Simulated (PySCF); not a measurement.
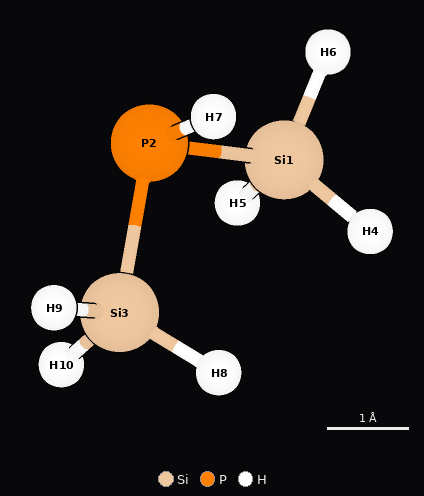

*The starting structure (ball-and-stick view, seen at a tilt; atoms are numbered from 1 in the order of the input).*

Bond lengths as drawn: H–P 1.38 Å, H–Si 1.46 to 1.47 Å and P–Si 2.23 Å.

Geometry relaxation of Si2PH7

The run: geometry relaxation of Si2PH7. Method and program: PBE0-D3(BJ)/def2-SVPD geometry optimisation, gas phase (PySCF 2.14.0).

## The input
```
{"job": {"xc": "PBE0", "basis": "def2-SVPD", "d3": "d3bj", "grid": 2, "kind": "geom"}, "charge": 0, "multiplicity": 1}
Si    -0.927850    -1.258189     0.790233
P      1.040852    -0.218082     0.686510
Si     0.809859     1.101695    -1.095331
H     -2.071486    -0.359046     0.609945
H     -0.926849    -2.262938    -0.271055
H     -1.007227    -1.882834     2.109659
H      0.732500     0.752031     1.616705
H     -0.479222     1.798124    -1.137626
H      1.891285     2.083811    -1.036641
H      0.938137     0.245428    -2.272399
```

The first line tells a small driver script what to run in PySCF; the rest is the geometry in Å.

Launched with:
```bash
OMP_NUM_THREADS=1 python <driver script> task.json out
```

## What the program printed
```
step   0  E = -923.88363084  max force = 0.016953
step   1  E = -923.88759439  max force = 0.003749
step   2  E = -923.88779793  max force = 0.000897
step   3  E = -923.88783302  max force = 0.000577
step   4  E = -923.88784389  max force = 0.000364
optimisation converged
```

## Trajectory as extended XYZ (Å, eV, eV/Å), 5 frames, from step=0 to step=4
```
10
Properties=species:S:1:pos:R:3:forces:R:3 step=0 energy=-25140.15412
Si   -0.9278   -1.2582    0.7902    0.1776   0.3188  -0.1261
P     1.0409   -0.2181    0.6865    0.8004  -0.8718  -0.3567
Si    0.8099    1.1017   -1.0953   -0.1953  -0.1889   0.2838
H    -2.0715   -0.3590    0.6099   -0.4592   0.3089  -0.0741
H    -0.9268   -2.2629   -0.2711   -0.0560  -0.4606  -0.3904
H    -1.0072   -1.8828    2.1097   -0.0573  -0.3119   0.4986
H     0.7325    0.7520    1.6167   -0.2515   0.8267   0.8007
H    -0.4792    1.7981   -1.1376   -0.4823   0.2826  -0.0583
H     1.8913    2.0838   -1.0366    0.4434   0.3854  -0.0469
H     0.9381    0.2454   -2.2724    0.0803  -0.2892  -0.5305
10
Properties=species:S:1:pos:R:3:forces:R:3 step=1 energy=-25140.26197
Si   -0.8928   -1.2239    0.7930   -0.0823  -0.1081   0.0884
P     1.1333   -0.2240    0.7699   -0.0372   0.1523   0.1475
Si    0.7996    1.0815   -1.0442    0.0796   0.1112  -0.0850
H    -2.0512   -0.2982    0.5980    0.0483   0.0228  -0.0074
H    -0.9168   -2.2572   -0.2860    0.0340   0.0481  -0.0142
H    -1.0373   -1.9121    2.1120   -0.0177   0.0184  -0.0194
H     0.7892    0.7955    1.7309    0.0257  -0.1754  -0.1928
H    -0.5212    1.7823   -1.0807    0.0038  -0.0378   0.0420
H     1.8911    2.1024   -1.0668   -0.0308  -0.0027  -0.0049
H     0.9233    0.2268   -2.2635   -0.0233  -0.0287   0.0456
10
Properties=species:S:1:pos:R:3:forces:R:3 step=2 energy=-25140.26751
Si   -0.8899   -1.2233    0.7952   -0.0270  -0.0461   0.0173
P     1.1388   -0.2251    0.7727    0.0190   0.0207   0.0408
Si    0.8014    1.0815   -1.0415    0.0263   0.0280  -0.0405
H    -2.0325   -0.2822    0.5905    0.0123   0.0158  -0.0008
H    -0.9038   -2.2436   -0.2945    0.0061   0.0118  -0.0113
H    -1.0522   -1.9130    2.1098   -0.0055   0.0071  -0.0078
H     0.7847    0.7890    1.7188   -0.0030  -0.0160  -0.0215
H    -0.5273    1.7652   -1.0608   -0.0055  -0.0081   0.0187
H     1.8827    2.1109   -1.0770   -0.0113  -0.0021  -0.0019
H     0.9152    0.2137   -2.2508   -0.0113  -0.0110   0.0069
10
Properties=species:S:1:pos:R:3:forces:R:3 step=3 energy=-25140.26846
Si   -0.8854   -1.2210    0.7930   -0.0018  -0.0043  -0.0113
P     1.1454   -0.2235    0.7801    0.0297  -0.0151   0.0077
Si    0.8003    1.0775   -1.0384   -0.0048  -0.0065  -0.0085
H    -2.0172   -0.2681    0.5830   -0.0010   0.0031   0.0031
H    -0.8935   -2.2316   -0.3056   -0.0032   0.0011  -0.0030
H    -1.0621   -1.9141    2.1029   -0.0018  -0.0033  -0.0009
H     0.7845    0.7903    1.7202   -0.0119   0.0212   0.0162
H    -0.5339    1.7508   -1.0441   -0.0012   0.0034   0.0033
H     1.8743    2.1128   -1.0869    0.0007   0.0003  -0.0044
H     0.9046    0.2002   -2.2416   -0.0046   0.0000  -0.0022
10
Properties=species:S:1:pos:R:3:forces:R:3 step=4 energy=-25140.26876
Si   -0.8814   -1.2188    0.7905    0.0059   0.0094  -0.0130
P     1.1503   -0.2206    0.7875    0.0187  -0.0115   0.0023
Si    0.7985    1.0738   -1.0358   -0.0109  -0.0123   0.0048
H    -2.0090   -0.2609    0.5798   -0.0038  -0.0020   0.0044
H    -0.8864   -2.2225   -0.3145   -0.0037  -0.0013   0.0000
H    -1.0666   -1.9176    2.0961    0.0003  -0.0061   0.0003
H     0.7835    0.7945    1.7244   -0.0106   0.0158   0.0105
H    -0.5372    1.7441   -1.0346    0.0017   0.0060  -0.0016
H     1.8700    2.1109   -1.0958    0.0041  -0.0002  -0.0047
H     0.8954    0.1903   -2.2351   -0.0017   0.0023  -0.0030
```

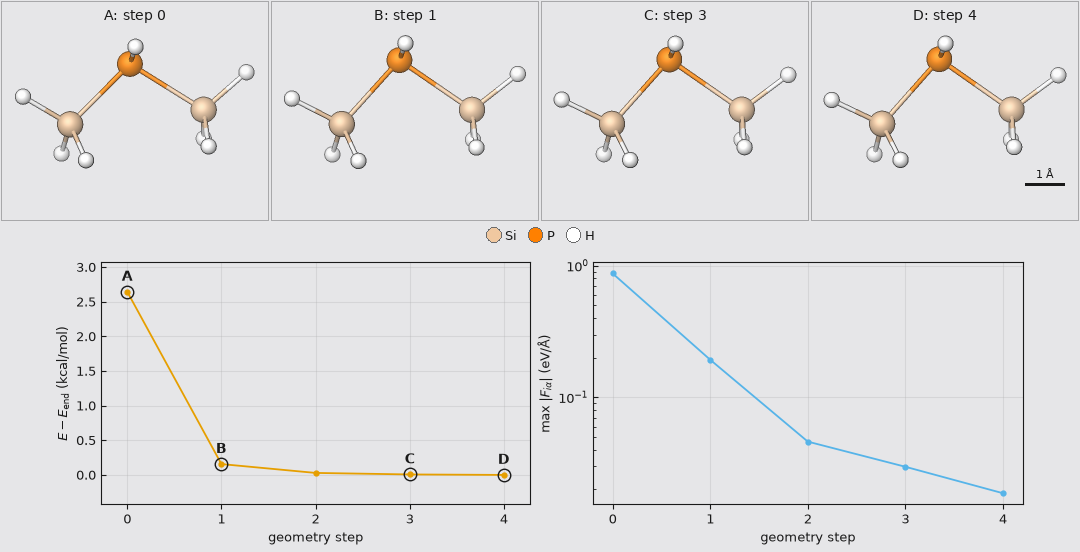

*Frames of the relaxation (ball-and-stick view, seen at a tilt) above the curves, on which the letters mark them (steps are counted from 0).*

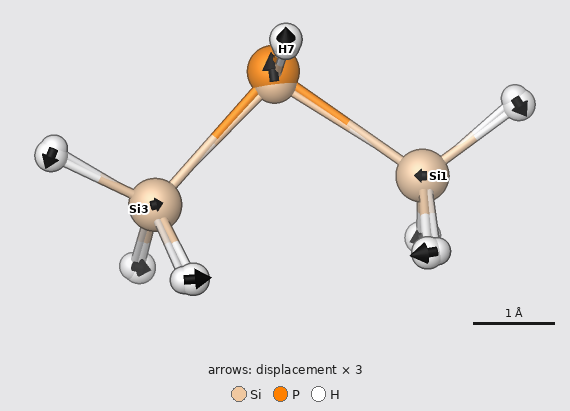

*Start (faint) and end (solid) with the displacements as black arrows, magnified 3 times (ball-and-stick view, seen at a tilt). The two geometries are laid on each other by the best rigid fit.*

Over 4 geometry steps the energy falls by 2.64 kcal/mol. Largest force component: 0.87 eV/Å at the start, 0.019 eV/Å at the end. The largest moves after the best rigid fit, 0.12 Å, are those of P2 and H4. By element the largest moves are P 0.12 Å, H 0.12 Å, Si 0.05 Å. Among the contacts that change: P2–H7 1.379 → 1.429 Å, P2–Si3 2.229 → 2.264 Å, Si1–H5 1.461 → 1.493 Å, Si1–H4 1.466 → 1.494 Å. Among the angles that change: Si1–P2–Si3 102.8° → 96.5°. (Atoms are counted from 1 in the order of the input.)

## Results in brief

| quantity | value |
| --- | --- |
| outcome | converged |
| total energy | −923.887844 hartree |
| dipole moment | 0.65 D |
| point group | Cs |
| hardware | 1 CPU thread, shared host |
| wall time | 24 s |
| peak memory | 0.55 GiB |

Hardware: one thread of Arm Neoverse V2. The machine was shared with other jobs.
